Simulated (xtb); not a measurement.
Run report: Si2PH7O2, geometry relaxation (part 1 of 3)

- system: Si2PH7O2, SMILES O[SiH](O)[SiH2]P
- method: GFN2-xTB (xtb 6.7.1)

The geometry comes from this level: GFN2-xTB.

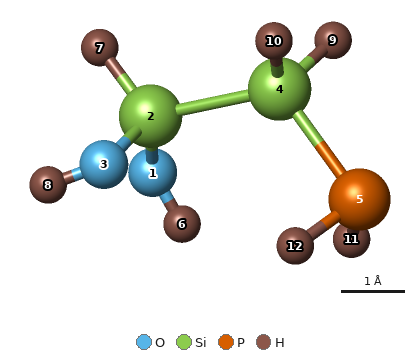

Fig. 1: The input geometry (ball-and-stick view, seen at a tilt; atoms are numbered from 1 in the order of the input). Bond lengths as drawn: H–O 0.95 Å, H–P 1.39 Å, H–Si 1.46 to 1.47 Å, O–Si 1.63 Å, P–Si 2.25 Å and Si–Si 2.31 Å.

Input (start.xyz)
```
12
H7O2PSi2
O     -0.50831    -0.94035     1.89931
Si     0.70260    -0.21516     1.07817
O      1.53814    -1.27912     0.16355
Si     0.02055     1.31530    -0.51096
P     -1.37847     0.58333    -2.11710
H     -1.25638    -1.35303     1.47644
H      1.49018     0.22792     2.22136
H      1.95269    -2.05528     0.53271
H     -0.70896     2.44482     0.09243
H      1.14483     1.89932    -1.25587
H     -2.27993    -0.01356    -1.24642
H     -0.71694    -0.61419    -2.33362
```

Hardware: 1 thread of Intel Xeon @ 2.50GHz (Skylake/Cascade Lake), 189 GiB of memory available, shared host.

Command:
```bash
xtb start.xyz -o vtight --gfn 2 --parallel 1 > out.txt 2> xtb.err
```

What the program printed
```
* xtb version 6.7.1
   ID    Z sym.   atoms
    1    8 O      1, 3
    2   14 Si     2, 4
    3   15 P      5
    4    1 H      6-12

           -------------------------------------------------
          |                Calculation Setup                |
           -------------------------------------------------

          program call               : xtb start.xyz -o vtight --gfn 2 --parallel 1
          coordinate file            : start.xyz
          omp threads                :                     1

           -------------------------------------------------
          |                 G F N 2 - x T B                 |
           -------------------------------------------------

      * Hamiltonian:
        H0-scaling (s, p, d)           1.850000    2.230000    2.230000
        zeta-weighting                 0.500000
      * Dispersion:
        s8                             2.700000
        a1                             0.520000
        a2                             5.000000
        s9                             5.000000
      * Repulsion:
        kExp                           1.500000    1.000000
        rExp                           1.000000
      * Coulomb:
        alpha                          2.000000
        third order                    shell-resolved
        anisotropic                    true
        a3                             3.000000
        a5                             4.000000
        cn-shift                       1.200000
        cn-exp                         4.000000
        max-rad                        5.000000

          ...................................................
          :                      SETUP                      :
          :.................................................:
          :  # basis functions                  45          :
          :  # atomic orbitals                  42          :
          :  # shells                           20          :
          :  # electrons                        32          :
          :  max. iterations                   250          :
          :  Hamiltonian                  GFN2-xTB          :
          :  restarted?                      false          :
          :  GBSA solvation                  false          :
          :  PC potential                    false          :
          :  electronic temp.          300.0000000     K    :
          :  accuracy                    1.0000000          :
          :  -> integral cutoff          0.2500000E+02      :
          :  -> integral neglect         0.1000000E-07      :
          :  -> SCF convergence          0.1000000E-05 Eh   :
          :  -> wf. convergence          0.1000000E-03 e    :
          :  Broyden damping             0.4000000          :
          :  net charge                          0          :
          :  unpaired electrons                  0          :
          ...................................................

 iter      E             dE          RMSdq      gap      omega  full diag
   1    -17.7989253 -0.177989E+02  0.695E+00    3.53       0.0  T
   2    -17.8764114 -0.774861E-01  0.343E+00    3.88       1.0  T
   3    -17.8805861 -0.417477E-02  0.212E+00    4.05       1.0  T
   4    -17.8820605 -0.147433E-02  0.709E-01    4.04       1.0  T
   5    -17.8815999  0.460584E-03  0.525E-01    4.06       1.0  T
   6    -17.8823377 -0.737847E-03  0.175E-01    4.04       1.0  T
   7    -17.8824697 -0.131908E-03  0.824E-02    4.04       1.0  T
   8    -17.8824758 -0.614137E-05  0.432E-02    4.04       1.0  T
   9    -17.8824790 -0.322487E-05  0.157E-02    4.04       1.8  T
  10    -17.8824791 -0.115691E-06  0.557E-03    4.04       5.2  T
  11    -17.8824793 -0.138930E-06  0.240E-03    4.04      12.0  T
  12    -17.8824793 -0.141950E-07  0.621E-04    4.04      46.5  T
  13    -17.8824793 -0.263171E-09  0.272E-04    4.04     106.3  T

   *** convergence criteria satisfied after 13 iterations ***

         #    Occupation            Energy/Eh            Energy/eV
      -------------------------------------------------------------
         1        2.0000           -0.8006561             -21.7870
       ...           ...                  ...                  ...
        10        2.0000           -0.4628043             -12.5935
        11        2.0000           -0.4605114             -12.5312
        12        2.0000           -0.4504894             -12.2584
        13        2.0000           -0.4293523             -11.6833
        14        2.0000           -0.4279707             -11.6457
        15        2.0000           -0.3896385             -10.6026
        16        2.0000           -0.3630448              -9.8790 (HOMO)
        17                         -0.2146676              -5.8414 (LUMO)
        18                         -0.2014131              -5.4807
        19                         -0.1887824              -5.1370
        20                         -0.1673107              -4.5528
        21                         -0.1466412              -3.9903
       ...                                ...                  ...
        42                          1.0849999              29.5244
      -------------------------------------------------------------
                  HL-Gap            0.1483773 Eh            4.0376 eV
             Fermi-level           -0.2888562 Eh           -7.8602 eV

 SCC (total)                   0 d,  0 h,  0 min,  0.024 sec
 SCC setup                      ...        0 min,  0.000 sec (  0.722%)
 Dispersion                     ...        0 min,  0.000 sec (  0.363%)
 classical contributions        ...        0 min,  0.000 sec (  0.254%)
 integral evaluation            ...        0 min,  0.004 sec ( 15.154%)
 iterations                     ...        0 min,  0.012 sec ( 51.203%)
 molecular gradient             ...        0 min,  0.007 sec ( 31.321%)
 printout                       ...        0 min,  0.000 sec (  0.891%)

         :::::::::::::::::::::::::::::::::::::::::::::::::::::
         ::                     SUMMARY                     ::
         :::::::::::::::::::::::::::::::::::::::::::::::::::::
         :: total energy             -17.761262306359 Eh    ::
         :: gradient norm              0.000843445506 Eh/a0 ::
         :: HOMO-LUMO gap              4.037551740510 eV    ::
         ::.................................................::
         :: SCC energy               -17.882451624172 Eh    ::
         :: -> isotropic ES            0.072087662466 Eh    ::
         :: -> anisotropic ES          0.001058586967 Eh    ::
         :: -> anisotropic XC          0.002143307944 Eh    ::
         :: -> dispersion             -0.008683986349 Eh    ::
         :: repulsion energy           0.121189317813 Eh    ::
         :: add. restraining           0.000000000000 Eh    ::
         :: total charge              -0.000000000000 e     ::
         :::::::::::::::::::::::::::::::::::::::::::::::::::::

      -----------------------------------------------------------
     |                   =====================                   |
     |                        A N C O P T                        |
     |                   =====================                   |
     |               Approximate Normal Coordinate               |
     |                Rational Function Optimizer                |
      -----------------------------------------------------------
      -----------------------------------------------------------
     |                   =====================                   |
     |                        A N C O P T                        |
     |                   =====================                   |
     |               Approximate Normal Coordinate               |
     |                Rational Function Optimizer                |
      -----------------------------------------------------------

          ...................................................
          :                      SETUP                      :
          :.................................................:
          :   optimization level         verytight          :
          :   max. optcycles                   240          :
          :   ANC micro-cycles                  20          :
          :   degrees of freedom                30          :
          :.................................................:
          :   RF solver                   davidson          :
          :   write xtbopt.log                true          :
          :   linear?                        false          :
          :   energy convergence         0.1000000E-06 Eh   :
          :   grad. convergence          0.2000000E-03 Eh/α :
          :   maxmium RF displ.          1.0000000          :
          :   Hlow (freq-cutoff)         0.1000000E-01      :
          :   Hmax (freq-cutoff)         5.0000000          :
          :   S6 in model hess.         20.0000000          :
          ...................................................

generating ANC from exact Hessian ...
Using Lindh-Hessian (1995)
 Shifting diagonal of input Hessian by    1.0330872347821648E-002
 Lowest  eigenvalues of input Hessian
    0.010000    0.010081    0.000000    0.000000    0.000000    0.000000
    0.000000    0.000000    0.010697    0.011632    0.012498    0.012962
    0.013692    0.013855    0.015634    0.016094    0.027287    0.032058
 Highest eigenvalues
    0.677309    0.690547    0.969165    1.189069    1.642166    1.954963

........................................................................
.............................. CYCLE    1 ..............................
........................................................................

 iter      E             dE          RMSdq      gap      omega  full diag
   1    -17.8824793 -0.178825E+02  0.931E-05    4.04       0.0  T
   2    -17.8824793 -0.412825E-11  0.583E-05    4.04     494.7  T
   3    -17.8824793  0.238032E-12  0.371E-05    4.04     778.4  T
     SCC iter.                  ...        0 min,  0.004 sec
     gradient                   ...        0 min,  0.008 sec
 * total energy  :   -17.7612623 Eh     change       -0.2005258E-09 Eh
   gradient norm :     0.0008417 Eh/α   predicted     0.0000000E+00 (-100.00%)
   displ. norm   :     0.0120155 α      lambda       -0.2225443E-05
   maximum displ.:     0.0061536 α      in ANC's #10, #4, #8, ...

........................................................................
.............................. CYCLE    2 ..............................
........................................................................

 iter      E             dE          RMSdq      gap      omega  full diag
   1    -17.8825146 -0.178825E+02  0.231E-02    4.04       0.0  T
   2    -17.8825146 -0.556896E-07  0.151E-02    4.04       1.9  T
   3    -17.8825146  0.883463E-08  0.397E-03    4.04       7.3  T
   4    -17.8825146 -0.194637E-07  0.232E-03    4.04      12.4  T
   5    -17.8825146 -0.104397E-07  0.946E-04    4.04      30.5  T
   6    -17.8825146  0.198586E-09  0.516E-04    4.04      55.9  T
     SCC iter.                  ...        0 min,  0.006 sec
     gradient                   ...        0 min,  0.008 sec
 * total energy  :   -17.7612633 Eh     change       -0.9451920E-06 Eh
   gradient norm :     0.0004484 Eh/α   predicted    -0.1113840E-05 (  17.84%)
   displ. norm   :     0.0141931 α      lambda       -0.1984064E-05
   maximum displ.:     0.0062977 α      in ANC's #3, #4, #10, ...

........................................................................
.............................. CYCLE    3 ..............................
........................................................................

 iter      E             dE          RMSdq      gap      omega  full diag
   1    -17.8826163 -0.178826E+02  0.286E-02    4.04       0.0  T
   2    -17.8826163 -0.612314E-07  0.182E-02    4.04       1.6  T
   3    -17.8826163 -0.116351E-07  0.373E-03    4.04       7.7  T
   4    -17.8826164 -0.162749E-08  0.174E-03    4.04      16.6  T
   5    -17.8826164 -0.582450E-09  0.784E-04    4.04      36.8  T
   6    -17.8826164 -0.102244E-08  0.231E-04    4.04     124.9  T
     SCC iter.                  ...        0 min,  0.005 sec
     gradient                   ...        0 min,  0.008 sec
 * total energy  :   -17.7612638 Eh     change       -0.5366023E-06 Eh
   gradient norm :     0.0006444 Eh/α   predicted    -0.9928011E-06 (  85.02%)
   displ. norm   :     0.0070184 α      lambda       -0.1225504E-05
   maximum displ.:     0.0045266 α      in ANC's #9, #8, #3, ...
```

Timing: the xtb run behind this (12 atoms in its input) took 0.27 s of wall time on one thread of Intel Xeon at 2.5 GHz (Skylake/Cascade Lake). The machine was shared with other jobs.
